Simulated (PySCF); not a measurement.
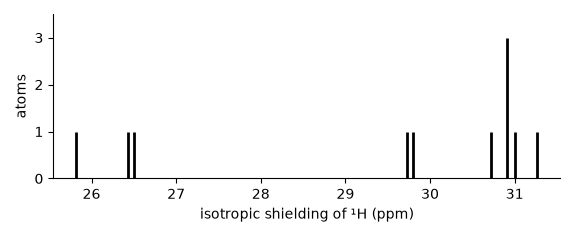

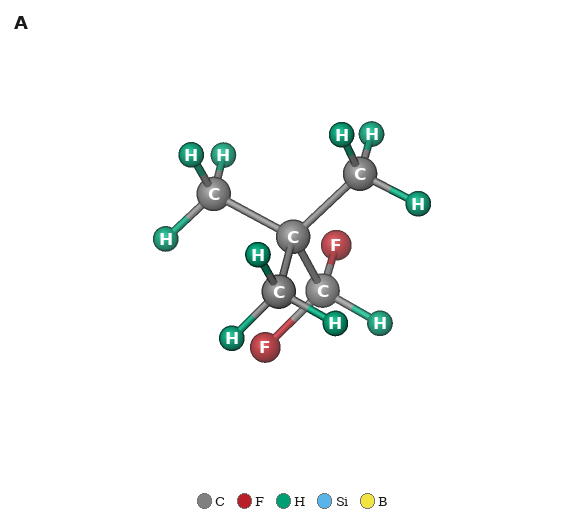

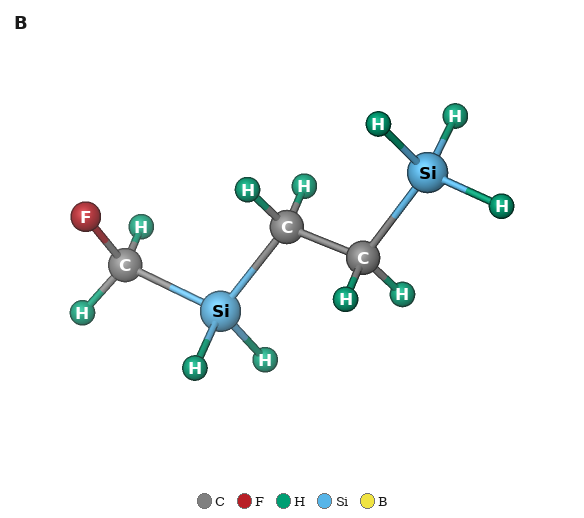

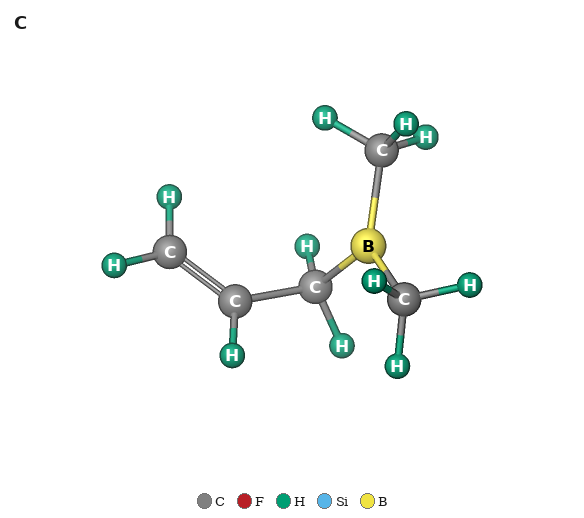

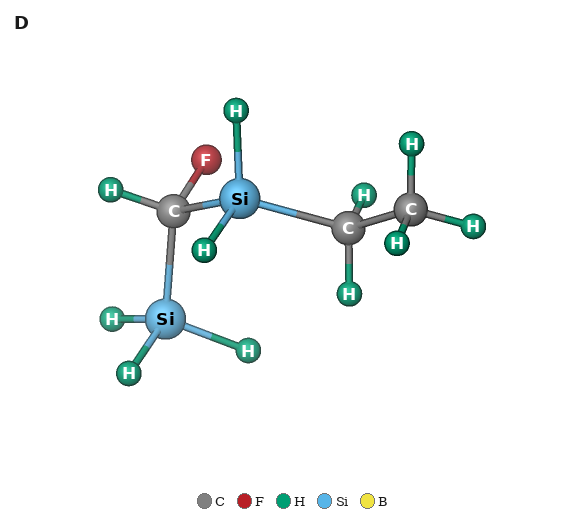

The sticks are computed shieldings of one of the molecules, for one fixed geometry (PBE0-D3(BJ)/def2-SVP) with near-equal lines merged to their mean. Low shielding means a high chemical shift. Method: GIAO HF/pcSseg-1 NMR shielding, non-relativistic, gas phase (PySCF 2.14.0).

Which molecule gives this pattern?

C, `C=CCB(C)C`. Its 11 H atoms give lines at 25.82, 26.43, 26.50, 29.73, 29.80, 30.72, 30.91 (3 atoms), 31.00, 31.27 ppm.

Run times: 4 timed runs behind this (HF/pcSseg-1 NMR shielding; inputs of 17 atoms) took 6.9 to 10 s of wall time each, on one thread (processor not recorded).
